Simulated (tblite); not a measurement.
# Relaxed scan of CH₇BOP₂

CH₇BOP₂, SMILES COB(P)P, computed with GFN2-xTB relaxed scan under a harmonic restraint, gas phase (tblite 0.8.0).

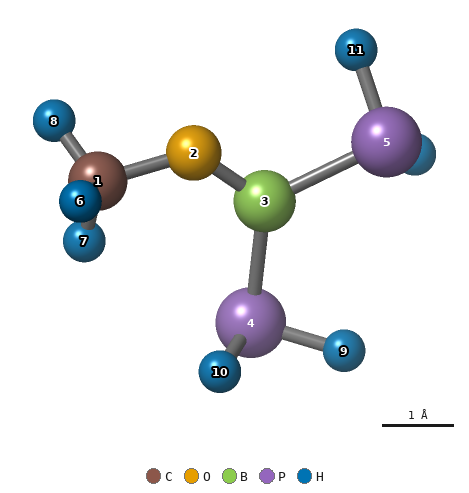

*The input geometry (ball-and-stick view, seen at a tilt; atoms are numbered from 1 in the order of the input).*

Bond lengths as drawn: B–O 1.32 Å, B–P 1.92 to 1.94 Å, C–H 1.09 to 1.10 Å, C–O 1.41 Å and H–P 1.38 Å.

Input:
```
{"job": {"xc": "GFN2-xTB", "basis": "xTB", "coordinate": [["t", [9, 2, 8, 3], 0.3333333333333333], ["t", [2, 8, 9, 3], 0.3333333333333333], ["t", [8, 9, 2, 3], 0.3333333333333333]], "kind": "drive"}, "charge": 0, "multiplicity": 1}
C     -1.625184    -1.091736     0.053077
O     -1.013272     0.177327     0.021343
B      0.280423     0.430340     0.122949
P      1.645678    -0.929181     0.303365
P      0.732148     2.293705     0.107043
H     -2.140816    -1.211755     1.008295
H     -0.885303    -1.890128    -0.067843
H     -2.352986    -1.136705    -0.758362
H      2.589959    -0.102409     0.882184
H      1.207785    -1.414711     1.523154
H     -0.202316     2.677682    -0.833925
H      1.765081     2.196884    -0.808448
```

The first line tells a small driver script what to run in tblite; the rest is the geometry in Å.

Hardware: 1 CPU thread, shared host.

Run as:
```bash
OMP_NUM_THREADS=1 python <driver script> task.json out
```

Log:
```
point  coordinate     E/eV
  0     51.200     -436.92515
  1     59.400     -436.73418
```

Summary:

| quantity | value |
| --- | --- |
| outcome | converged |
| peak memory | 0.18 GiB |

Time and hardware: the tblite run behind this (12 atoms in its input) needed 0.42 s of wall time on one thread of Arm Neoverse V1. The machine was shared with other jobs, which can slow a run.
